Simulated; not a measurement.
# ScV: a trial structure relaxed

The task: take a trial cell of ScV to zero force and stress.

Computed with an electronic-structure code (DFT PBE, scalar-relativistic, plane waves, PAW, unless a step's input says otherwise).

### Step 1. Starting point

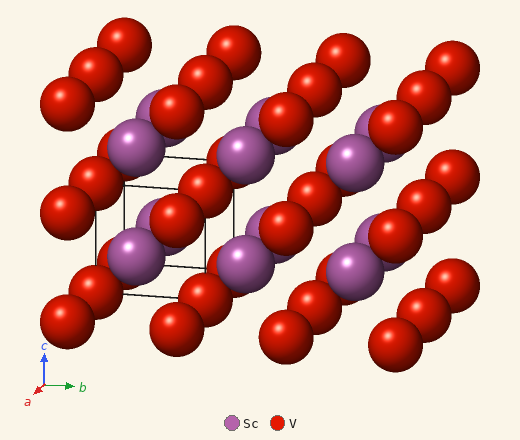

Start, viewed slightly off an axis; scandium pink, vanadium red. 2×3×2 cells are drawn. Atoms on the faces are drawn again on the opposite ones.

As a file:

```xyz
2
Lattice="3.3244 0.0000 0.0000 0.0000 3.3244 0.0000 0.0000 0.0000 3.3244" Properties=species:S:1:pos:R:3 pbc="T T T"
Sc    1.6622    1.6622    1.6622
V     0.0000    0.0000    0.0000
```

The cell is invented: species swapped into a database cell of ZrRu (Pm-3m, No. 221), with Sc on the Zr sites and V on the Ru sites. Its size is a rough estimate.

### Step 2. A first look at the guess

Contents of input.yaml:

```yaml
crystal:
  lattice:
    - [3.32435025, 0.0, 0.0]
    - [0.0, 3.32435025, 0.0]
    - [0.0, 0.0, 3.32435025]
  atoms:
    - { symbol: Sc, position: [0.5, 0.5, 0.5] }
    - { symbol: V, position: [0.0, 0.0, 0.0], spin: 2.0 }
basis:
  ecutwfc: 420
kpoints:
  mp_grid: { grid: [6, 6, 6] }
hamiltonian:
  xc: pbe
scf:
  occupations: { method: gaussian, width: 0.1 }
  lower_state_search: "off"
output:
  forces: true
  stress: true
  eigenvalues: true
  populations: true
magnetization:
  spin_polarized: true
```

Started as:

```sh
> dft run input.yaml --threads 1 --pin off --max-ram 2048MiB --backend cpu --events-out ev --progress --plain --runs-dir out
```

Standard output (excerpt; [...] marks lines left out):

```text
[...]
SCF converged after 14 iterations
Magnetization: 3.2732 μB (13.6366 up, 10.3634 down)
Absolute magnetization: 3.2774 μB (∫|ρ↑−ρ↓|, with the PAW one-centre terms)
Spin contamination: 0.0256 ħ² per cell (⟨S²⟩ above its minimum at these occupations)
Per-site moments (μB) at R_I (Å): [(0.38387151509652867, 1.1875758541255743), (2.210170777583331, 1.1875758541255743)]
Free energy (F): -5047.506187 eV
[...]
E sigma→0 (E₀):  -5047.501036 eV
Entropy (-TS):   -0.010301 eV (-5.150 meV/atom)
Fermi energy:    12.329946 eV
[...]
--- Forces (eV/Å), atoms counted from 1 ---
  atom   1  Sc     0.00000000    -0.00000000     0.00000000
  atom   2  V     -0.00000000     0.00000000     0.00000000
[...]
--- Stress (GPa, compression-positive) ---
        4.925419       0.000000       0.000000
        0.000000       4.925419       0.000000
        0.000000       0.000000       4.925419
  P = ⅓ Tr σ = 4.9254 GPa (49.254 kbar)
--- Band table (eV; the first three rows and the last of 40) ---
  k-point 0 ↑: bands = ["-52.1284", "-36.4838", "-25.9722", "-25.9722", "-25.9722", "-15.0619", "-15.0619", "-15.0619", "6.0803", "10.0526", "10.0526", "12.3327", "12.3327", "12.3327", "14.9607", "14.9607", "16.4232"]
[...]
--- Löwdin populations: 2 sites ---
  site symbol       q [e]    m [muB]
     0     Sc     10.9521     0.5670
     1      V     12.7940     2.5586
  spilling = 0.010580 (of n_electrons = 24.000000)
```

It took 2.5 s on 1 thread of Arm Neoverse V2, shared host; peak memory 0.29 GiB.

By site:

```tsv
atom	moment in the atom's sphere (μB)	Löwdin electrons
Sc1	0.38	10.95
V2	2.21	12.79
```

The Löwdin counts miss 0.25 of the 24 electrons, which the atomic orbitals do not span, so they are no charges.

From the probe: pressure 4.9 GPa, largest force 0.00 eV/Å, gap on this mesh none (metal). A cheap, loose relaxation comes first.

(Continued in part 2 of 3.)
